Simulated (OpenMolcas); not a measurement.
# Run report: SiF₃, geometry relaxation (part 1 of 4)

- system: SiF₃, multiplicity 2
- method: CASSCF/ANO-RCC-VDZ, DKH2 (OpenMolcas 26.06)

The geometry comes from this level: PBE0-D4/def2-TZVP.

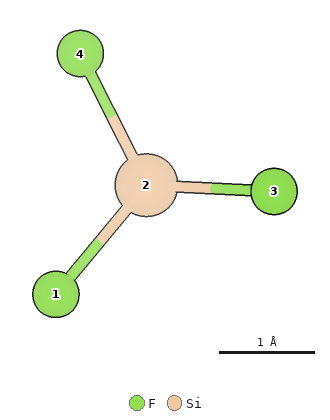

Fig. 1: The input geometry (ball-and-stick view, seen at a tilt; atoms are numbered from 1 in the order of the input). Bond lengths as drawn: F–Si 1.58 Å.

Input:
```
&GATEWAY
Coord = mol.xyz
Basis = ANO-RCC-VDZ
Group = NoSym
RICD
>>> COPY $CurrDir/step2.RasOrb $Project.RasOrb
>>> EXPORT MOLCAS_MAXITER=40
>>> Do While
&SEWARD
&RASSCF
FileOrb = $Project.RasOrb
Spin = 2
Nactel = 5 0 0
Inactive = 18
Ras2 = 5
OrbListing = Nothing
&SLAPAF
>>> EndDo
```

File mol.xyz:
```
4

F      0.784850    -0.507040     1.151700
Si    -0.282750     0.213060     0.234280
F     -0.994260    -0.892250    -0.644340
F      0.492160     1.186230    -0.741640
```

Command:
```bash
export MOLCAS_MEM=1860
pymolcas step17.input > step17.log
```

Output:
```
--- Start Module: gateway ---

                                              &GATEWAY

                       available to each process: 1.9 GB of memory, 1 thread

++    Symmetry information:
      ---------------------

                    Character Table for C1

                             E
                    a        1  x, y, xy, Rz, z, xz, Ry, yz, Rx, I
--

++    Basis set information:
      ----------------------

      Basis set label: F.ANO-RCC...3S2P.

      Electronic valence basis set:
      ------------------
      Associated Effective Charge   9.000000 au
      Associated Actual Charge      9.000000 au
      Nuclear Model: Point charge

      Shell  nPrim  nBasis  Cartesian Spherical Contaminant
         s      14       3        X
         p       9       2        X

      Basis set label: SI.ANO-RCC...4S3P.

      Electronic valence basis set:
      ------------------
      Associated Effective Charge  14.000000 au
      Associated Actual Charge     14.000000 au
      Nuclear Model: Point charge

      Shell  nPrim  nBasis  Cartesian Spherical Contaminant
         s      17       4        X
         p      12       3        X

      Basis set label: F.ANO-RCC...3S2P.

      Electronic valence basis set:
      ------------------
      Associated Effective Charge   9.000000 au
      Associated Actual Charge      9.000000 au
      Nuclear Model: Point charge

      Shell  nPrim  nBasis  Cartesian Spherical Contaminant
         s      14       3        X
         p       9       2        X
--

++    Molecular structure info:
      -------------------------

                    ************************************************
                    **** Cartesian Coordinates / bohr, angstrom ****
                    ************************************************

     Center  Label                x              y              z                     x              y              z
        1      F1               1.483152      -0.958167       2.176398              0.784850      -0.507040       1.151700
        2      SI2             -0.534320       0.402625       0.442725             -0.282750       0.213060       0.234280
        3      F3              -1.878879      -1.686108      -1.217626             -0.994260      -0.892250      -0.644340
        4      F4               0.930048       2.241650      -1.401496              0.492160       1.186230      -0.741640

                    ***************************************
                    *    InterNuclear Distances / bohr    *
                    ***************************************

               1 F1            2 SI2           3 F3            4 F4
    1 F1       0.000000
    2 SI2      2.987903        0.000000
    3 F3       4.832447        2.987877        0.000000
    4 F4       4.831778        2.987899        4.832304        0.000000

                    *******************************************
                    *    InterNuclear Distances / angstrom    *
                    *******************************************

               1 F1            2 SI2           3 F3            4 F4
    1 F1       0.000000
    2 SI2      1.581130        0.000000
    3 F3       2.557221        1.581117        0.000000
    4 F4       2.556867        1.581128        2.557145        0.000000

                    **************************************
                    *    Valence Bond Angles / degree    *
                    **************************************
                          Atom centers                 Phi
                      1 F1       2 SI2      3 F3       107.93
                      1 F1       2 SI2      4 F4       107.91
                      3 F3       2 SI2      4 F4       107.93
--

            Nuclear Potential Energy            176.79845118 au

--- Stop Module: gateway /rc=_RC_ALL_IS_WELL_ ---
--- Module gateway spent 1 second ---

>>> COPY step2.RasOrb step17.RasOrb

>>> EXPORT MOLCAS_MAXITER = 40

--- Start Module: seward ---

                                              &SEWARD

                       available to each process: 1.9 GB of memory, 1 thread

               SEWARD will generate:
                  Multipole Moment integrals up to order  2
                  Kinetic Energy integrals
                  Nuclear Attraction integrals (point charge)
                  One-Electron Hamiltonian integrals
                  Velocity integrals
                  Relativistic Douglas-Kroll-Hess integrals:
                    - Parametrization         : EXP
                    - DKH order of Hamiltonian: 2
                    - DKH order of Properties : 0
                         - multipole moment operators
                         - electric potential operators
                         - contact operators
                  Orbital angular momentum around ( -0.0565   0.0425   0.0468 )
                  Velocity quadrupole around ( -0.0565   0.0425   0.0468 )
                  Atomic mean-field integrals
                  RI decomposed two-electron repulsion integrals stored Cholesky style
                   - acCD auxiliary basis
                   - CD Threshold:   1.00E-04

                   Integrals are discarded if absolute value <: 1.00E-14
                   Integral cutoff threshold is set to       <: 1.00E-16

            Nuclear Potential Energy            176.79845118 au

      Basis set specifications :
      Symmetry species         a
      Basis functions           40

--- Stop Module: seward /rc=_RC_ALL_IS_WELL_ ---
--- Module seward spent 2 seconds ---

--- Start Module: rasscf ---

                                              &RASSCF

                       available to each process: 1.9 GB of memory, 1 thread

      Header of the ONEINT file:
      --------------------------

      OrdInt status: non-squared

      Cartesian coordinates in angstrom:
      -----------------------------------------------------
      No.  Label        X            Y            Z
      -----------------------------------------------------
       1   F1         0.78485000  -0.50704000   1.15170000
       2   SI2       -0.28275000   0.21306000   0.23428000
       3   F3        -0.99426000  -0.89225000  -0.64434000
       4   F4         0.49216000   1.18623000  -0.74164000
      -----------------------------------------------------
      Nuclear repulsion energy =  176.79845118

++    Wave function specifications:
      -----------------------------

      Number of closed shell electrons          36
      Number of electrons in active shells       5
      Max number of holes in RAS1 space          0
      Max nr of electrons in RAS3 space          0
      Number of inactive orbitals               18
      Number of active orbitals                  5
      Number of secondary orbitals              17
      Spin quantum number                      0.5
      State symmetry                             1
--

++    Orbital specifications:
      -----------------------

      Symmetry species                           1
                                                 a
      Frozen orbitals                            0
      Inactive orbitals                         18
      Active orbitals                            5
      RAS1 orbitals                              0
      RAS2 orbitals                              5
      RAS3 orbitals                              0
      Secondary orbitals                        17
      Deleted orbitals                           0
      Number of basis functions                 40
--

++    CI expansion specifications:
      ----------------------------

      Number of CSFs                            75
      Number of determinants                   100
      Number of root(s) required                 1
      Root chosen for geometry opt.              1
      CI root used                               1

      highest root included in the CI            1
      max. size of the explicit Hamiltonian     75
--

++    Optimization specifications:
      ----------------------------

      RASSCF algorithm: LK RI/DF
      Maximum number of macro iterations       200
      Maximum number of SX iterations          100
      Threshold for RASSCF energy            1.000E-08
      Threshold for max MO rotation          1.000E-01
      Threshold for max BLB element          1.000E-04
      Level shift parameter                  5.000E-01
      Make Quasi-Newton update
--

      The MO-coefficients are taken from the file:
      step17.RasOrb
      Title: RASSCF average (pseudo-natural) orbitals

      Total molecular charge    0.00

      ************************************************************************************************************************
      *                                            Wave function control section                                             *
      ************************************************************************************************************************

                                         RASSCF iterations: Energy and convergence statistics
                                         ----------------------------------------------------

          iter iter root      energy       change     param      element    value   shift minimum  type update hh:mm:ss
 Nr of preliminary CI iterations:   1
        1   1    5    1  -588.23905638    0.00E+00   5.75E-05    9  39 1  2.98E-05   0.10   0.00    SX    NO    0:00:00
        2   1    4    1  -588.23905638    1.85E-09   4.05E-05    9  39 1 -1.80E-05   0.10   0.00    SX    NO    0:00:00
        3   1    4    1  -588.23905638   -1.84E-09   3.32E-05    9  39 1  1.19E-05   0.10   0.00    SX    NO    0:00:00
        4   1    4    1  -588.23905638   -8.47E-10   2.71E-05    9  39 1 -7.27E-06   0.10   0.00    SX    NO    0:00:00
      Convergence after  4 iterations
        5   1    4    1  -588.23905639   -6.59E-09   2.71E-05    9  39 1  4.76E-06   0.10   0.00    SX    NO    0:00:00

      ************************************************************************************************************************
                                                      Wave function printout:
                       occupation of active orbitals, and spin coupling of open shells (u,d: Spin up or down)
      ************************************************************************************************************************

      Note: transformation to natural orbitals
      has been made, which may change the order of the CSFs.

      printout of CI-coefficients larger than  0.05 for root  1
      energy=    -588.239056
      conf/sym  11111     Coeff  Weight
             1  22u00  -0.99150 0.98307
            33  20u02  -0.05159 0.00266
            36  uduud   0.06749 0.00455

      Natural orbitals and occupation numbers for root  1
      sym 1:   1.985796   1.981655   1.001202   0.013359   0.017988

      ************************************************************************************************************************
      *                                                    Final results                                                     *
      ************************************************************************************************************************

++    Final optimization conditions:
      ------------------------------

      Average CI energy                            -588.23905639
      RASSCF energy for state  1                   -588.23905639
      Super-CI energy                                -0.00000000
      RASSCF energy change                           -0.00000001
      Max change in MO coefficients              -3.042E-05
      Max non-diagonal density matrix element     2.712E-05
      Maximum BLB matrix element                  4.762E-06
      (orbital pair   9,  39 in symmetry   1)
      Norm of electronic gradient            1.458E-05
--

      Final state energy(ies):
      ------------------------

::    RASSCF root number  1 Total energy:   -588.23905639
      Von Neumann Entropy (Root   1) =  0.63251

      Mulliken population analysis for root number:  1
      -----------------------------------------------

++    Molecular charges:
      ------------------

      Mulliken charges per centre
      ---------------------------

                F1      SI2     F3      F4
      Total    9.5666 12.2698  9.5666  9.5971

      N-E     -0.5666  1.7302 -0.5666 -0.5971

      Total electronic charge=   41.000000

      Total            charge=   -0.000000
--

      Expectation values of various properties for root number:  1
      -----------------------------------------------------------

++    Molecular properties:
      ---------------------

      Charge (e):
                      =   -0.0000
      Dipole Moment (debye):
      Origin of the operator (angstrom)=   -0.0299    0.0225    0.0248
                   X= -1.8656E+00               Y=  1.2340E+00               Z=  1.5822E+00           Total=  2.7398E+00
      Quadrupole Moment (debye*angstrom):
      Origin of the operator (angstrom)=   -0.0299    0.0225    0.0248
                  XX= -2.9909E+01              XY= -2.6162E+00              XZ= -2.7199E+00              YY= -3.1484E+01
                  YZ=  2.2177E+00              ZZ= -3.1001E+01
      In traceless form (debye*angstrom)
                  XX=  1.3333E+00              XY= -3.9243E+00              XZ= -4.0799E+00              YY= -1.0284E+00
                  YZ=  3.3265E+00              ZZ= -3.0497E-01
--

      Mulliken spin population analysis for root number:  1
      ---------------------------------------------------

++    Molecular charges:
      ------------------

      Mulliken spin population per centre
      ---------------------------

                F1      SI2     F3      F4
      Total    0.0158  0.9621  0.0157  0.0063

      Total electronic spin=    1.000000
--

      LoProp population analysis for root number:  1
      -----------------------------------------------

++    LoProp analysis:
      ----------------

++    Static properties:
      ------------------

      LoProp Charges per center

                   F1       SI2      F3       F4
      Nuclear      9.0000  14.0000   9.0000   9.0000
      Electronic  -9.4993 -12.4776  -9.4993  -9.5239

      Total       -0.4993   1.5224  -0.4993  -0.5239
--

      Natural Bond Order analysis for root number:  1

++    Natural Bond Order analysis
      ---------------------------
      Based on LoProp computed density
      -------------------------------------------------------------------------------------
      Atom A       Atom B       Bond Order
      -------------------------------------------------------------------------------------
      NBO located      1.000 non-bonded electrons on atom F1
      NBO located      0.999 non-bonded electrons on atom F1
      NBO located      0.990 non-bonded electrons on atom SI2
      NBO located      1.000 non-bonded electrons on atom SI2
      NBO located      0.998 non-bonded electrons on atom SI2
      NBO located      0.997 non-bonded electrons on atom SI2
      NBO located      0.997 non-bonded electrons on atom SI2
      NBO located      0.999 non-bonded electrons on atom F3
      NBO located      1.001 non-bonded electrons on atom F3
      NBO located      1.000 non-bonded electrons on atom F4
      NBO located      0.999 non-bonded electrons on atom F4
      The remaining    9.623 electrons are to be considered as diffuse
--

--

      Average orbitals are written to the RASORB file
      Natural orbitals for root   1 are written to the RASORB.1 file
      Spin density orbitals for root   1 are written to the SPDORB.1 file

--- Stop Module: rasscf /rc=_RC_ALL_IS_WELL_ ---
--- Module rasscf spent 2 seconds ---

--- Start Module: slapaf ---

                                              &SLAPAF

                       available to each process: 1.9 GB of memory, 1 thread

--- Stop Module: slapaf /rc=_RC_INVOKED_OTHER_MODULE_ ---

--- Start Module: alaska ---

                                              &ALASKA

                       available to each process: 1.9 GB of memory, 1 thread

                     Threshold for contributions to the gradient: 1.000E-07

                    ********************************************
                    * Symmetry Adapted Cartesian Displacements *
                    ********************************************

           Irreducible representation : a
           Basis function(s) of irrep: x, y, xy, Rz, z, xz, Ry, yz, Rx, I

 Basis Label        Type   Center Phase
   1   F1           x         1     1
   2   F1           y         1     1
   3   F1           z         1     1
   4   SI2          x         2     1
   5   SI2          y         2     1
   6   SI2          z         2     1
   7   F3           x         3     1
   8   F3           y         3     1
   9   F3           z         3     1
  10   F4           x         4     1
  11   F4           y         4     1
  12   F4           z         4     1

                     No automatic utilization of translational and rotational invariance of the energy is employed.

 RI-ERI gradients!

 **************************************************
 *              Molecular gradients               *
 **************************************************

  Irreducible representation: a
 ------------------------------------------------------------------------------------------
                              X                       Y                       Z
```

Time and hardware: the OpenMolcas run behind this (4 atoms in its input) took 46 s (wall time) on one thread of AMD EPYC 7R43 (Zen 3). The host was shared with other jobs.
